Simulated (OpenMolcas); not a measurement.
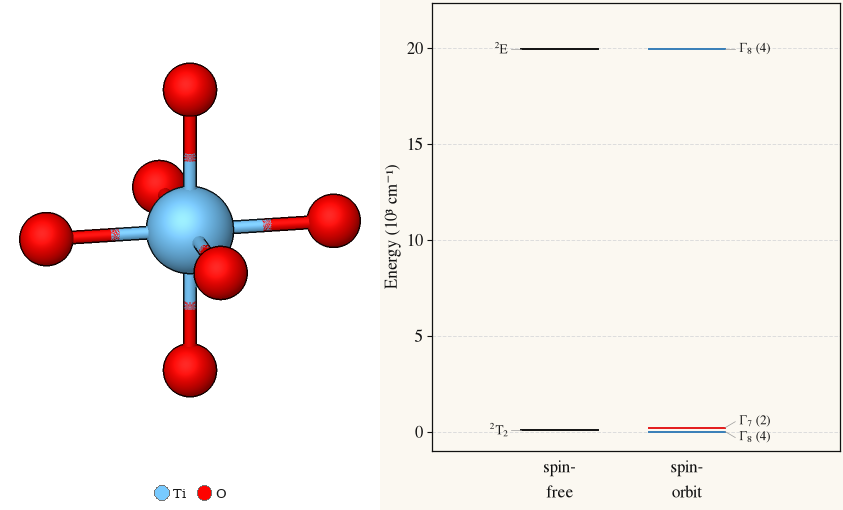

Ti³⁺ (3d) as a dopant in MgO, a cluster with its 6 nearest O²⁻ at 2.106 Å (octahedron) embedded in model potentials and point charges; the geometry was set, not optimised, and its levels. Labels give the representation in O, Td, D4 or D3 as the site allows (double group for half-integer spin) where it could be assigned and, in brackets, the degeneracy; spin-free states, where drawn, share the zero of the spin-orbit levels. The calculation used state-averaged SS-CASPT2, IPEA shift 0.5, imaginary shift 0.1 hartree, closed shells 3s 3p correlated, active space 1 electron in the shell 3d, basis ANO-RCC-VTZP on the metal and ANO-RCC-VDZP on the ligands, DKH2 scalar Hamiltonian, spin-orbit coupling by RASSI with atomic mean-field integrals (OpenMolcas).

**What does the figure show?**

The ground level is Γ₈, 4-fold degenerate, 100 % from states of spin multiplicity 2. The next level lies at 199 cm⁻¹ (Γ₇). The lowest spin-free state is ²T₂; of the same spin there follows at 19,900 cm⁻¹ (²E) above it. A ligand-field fit to the spin-free states gives |10Dq| = 19,900 cm⁻¹.

Known limits: the geometry is set by hand, with no relaxation and no charge compensation.

Run time: the OpenMolcas run behind this (19 atoms in its input) took 24 s (wall time) on one thread of Arm Neoverse V1. Launch command: `OMP_NUM_THREADS=1 MOLCAS_MEM=2457 MOLCAS_PROJECT=a pymolcas a.inp > a.log`. The host was shared with other jobs, which can slow a run.
